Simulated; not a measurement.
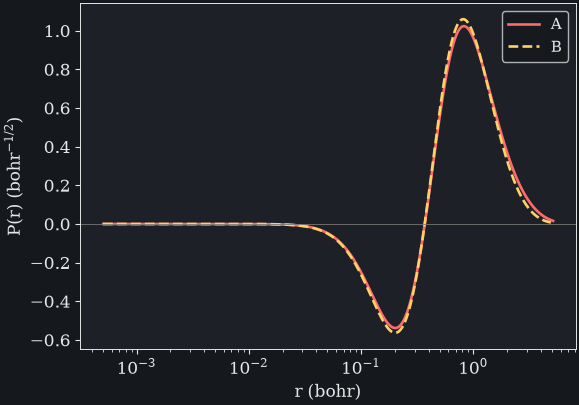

Two charge states of fermium were computed: Fm²⁺ in [Rn] 5f12 (high spin); Fm³⁺ in [Kr] 4d10 4f14 5s2 5p5 5d10 5f12 6s2 6p6 (high spin). The calculation used the in-house radial solver at this level: scalar-relativistic Kohn-Sham, PBE, spin-polarised, spherical densities, point nucleus.

The plot shows P(r) = r R(r) of the 5f down orbital in both runs (large components where relativistic).

Assign A and B.

Answer. A is Fm²⁺ in [Rn] 5f12 (high spin) (⟨r⟩ = 1.12 bohr, eigenvalue −19.1 eV); B is Fm³⁺ in [Kr] 4d10 4f14 5s2 5p5 5d10 5f12 6s2 6p6 (high spin) (⟨r⟩ = 1.05 bohr, eigenvalue −35.2 eV). Fewer electrons screen less, so the orbital shrinks.

Timing: of two timed runs behind this, the shorter took 0.5 s of wall time and the longer 0.51 s, on one thread (processor not recorded).
